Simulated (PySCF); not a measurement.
| atom | x (Å) | y (Å) | z (Å) |
| --- | --- | --- | --- |
| C | 3.1090 | 0.0286 | 0.5259 |
| C | 1.6326 | 0.3070 | 0.4039 |
| O | 1.1027 | 1.3441 | 0.7807 |
| N | 0.8576 | -0.6338 | -0.1465 |
| Si | -0.8612 | -0.1348 | -0.2038 |
| C | -1.6205 | -1.6977 | -1.0195 |
| Si | -0.9354 | 1.6987 | -1.6435 |
| Si | -1.5307 | 0.0696 | 2.0202 |
| H | 3.6050 | 0.8752 | 0.9913 |
| H | 3.2676 | -0.8616 | 1.1321 |
| H | 3.5349 | -0.1436 | -0.4610 |
| H | 1.2683 | -1.4976 | -0.4617 |
| H | -1.2202 | -1.8877 | -2.0120 |
| H | -2.6919 | -1.5641 | -1.1254 |
| H | -1.4662 | -2.5939 | -0.4241 |
| H | 0.3292 | 1.9532 | -2.3441 |
| H | -1.3129 | 2.9294 | -0.9497 |
| H | -1.9362 | 1.5084 | -2.7064 |
| H | -1.8424 | 1.4527 | 2.3764 |
| H | -2.7542 | -0.7071 | 2.2802 |
| H | -0.5440 | -0.4279 | 2.9864 |

Geometry: GFN2-xTB.

All numbers below come from PBE0/pcSseg-1, SCF density, gas phase, non-relativistic (PySCF).

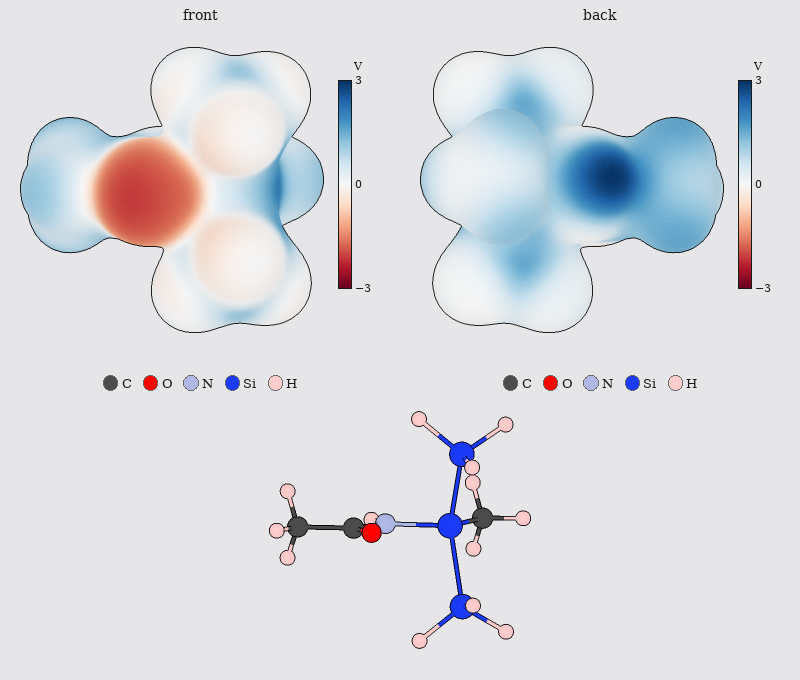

C₃H₁₃NOSi₃ (SMILES CC(=O)N[Si](C)([SiH3])[SiH3]). The molecular electrostatic potential painted on the density surface at 0.004 e/bohr³, seen from the front and from behind; red is negative and blue positive. The bare structure is drawn below in the same view.

Describe the electrostatic potential map.

The most negative region (about −2.1 V) lies over O3, the most positive (about +2.8 V) over H12. O3 is a likely acceptor of a hydrogen bond.

How polar is the molecule by this calculation?

Its dipole moment is 3.97 D.

Time and hardware: the PBE0/pcSseg-1 NMR shielding run behind this (21 atoms in its input) took 58 s of wall time on one thread of Arm Neoverse V1, with a peak memory of 1.1 GiB. The host was shared with other jobs, which can slow a run.
